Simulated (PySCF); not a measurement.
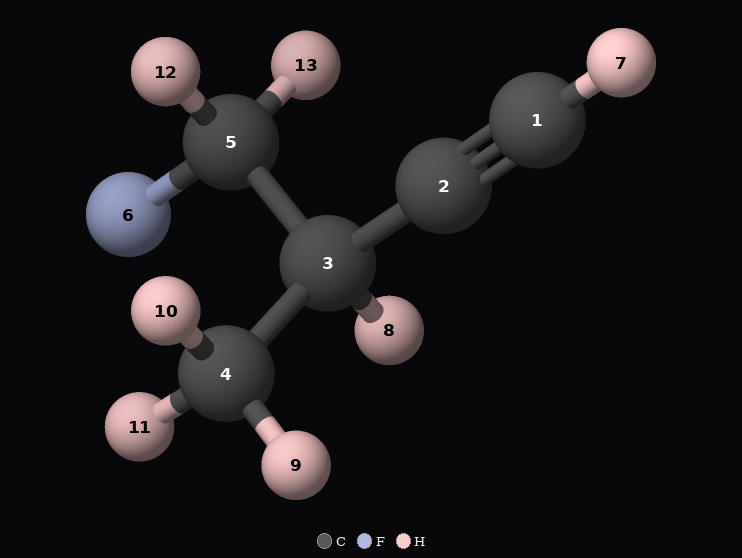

The atoms are numbered. The computed structure is the end point of a PBE0-D3(BJ)/def2-SVP optimisation. No frequency run is at hand to confirm it as a minimum.

**Describe the coordination of atom 1.**

C1 has 2 neighbours (C2 at 1.21, H7 at 1.07 Å); the arrangement is linear.

**Describe the coordination of atom 2.**

C2 has 2 neighbours (C1 at 1.21, C3 at 1.46 Å); the arrangement is linear.

**Describe the coordination of atom 4.**

C4 has 4 neighbours (C3 at 1.53, H9 at 1.10, H10 at 1.10, H11 at 1.10 Å); the arrangement is tetrahedral.

**How are the neighbours of atom 3 arranged?**

C3 has 4 neighbours (C2 at 1.46, C4 at 1.53, C5 at 1.53, H8 at 1.11 Å); the arrangement is tetrahedral.

**What is the dihedral angle C4–C3–C5–F6?**

59° in size, that is gauche.

Run time: the PBE0-D3(BJ)/def2-SVP geometry optimisation behind this (13 atoms in its input) needed 36 s of wall time on one thread of Arm Neoverse V1, with a peak memory of 0.5 GiB. The host was shared with other jobs, which can slow a run.
